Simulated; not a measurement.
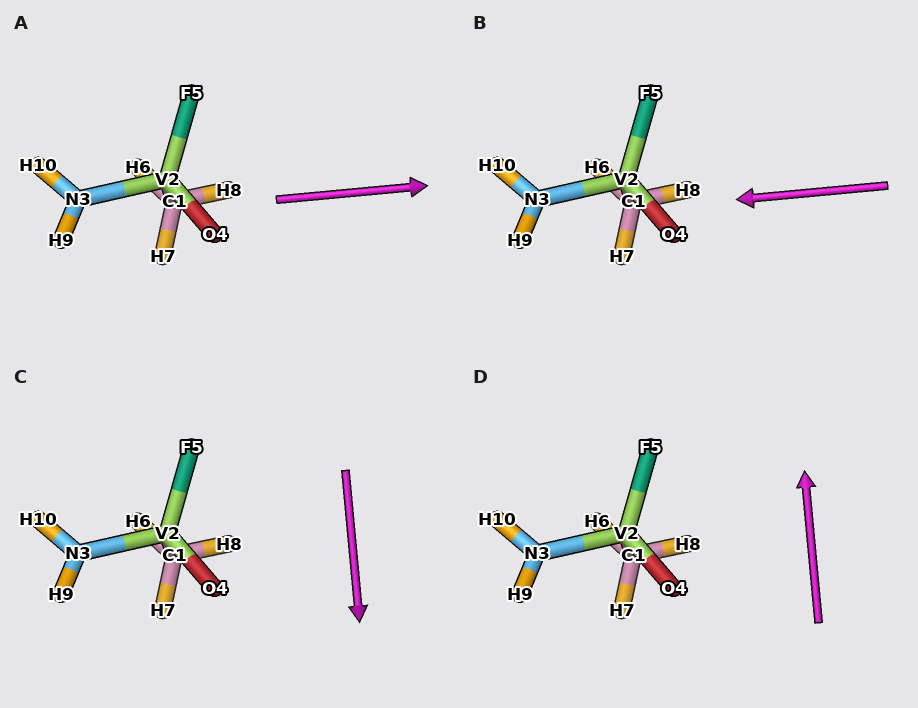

The same molecule four times, each with an arrow. The species is neutral and a spin singlet. Computed geometry: PBE-D4/def2-SVP optimisation. No frequency run is at hand to confirm it as a minimum. Properties computed with RKS PBE-D4/def2-SVP.

Question: Which arrow points along the dipole moment, from the negative to the positive end?

Answer: B. The dipole moment is 3.18 D; it points from the side of O4, H8 to the side of H10 (the outermost atoms at the two ends).

The run behind this (10 atoms in its input) took 15 s of wall time on 4 threads of Arm Neoverse V1. The host was shared, so the time is rough. The program was a development build.
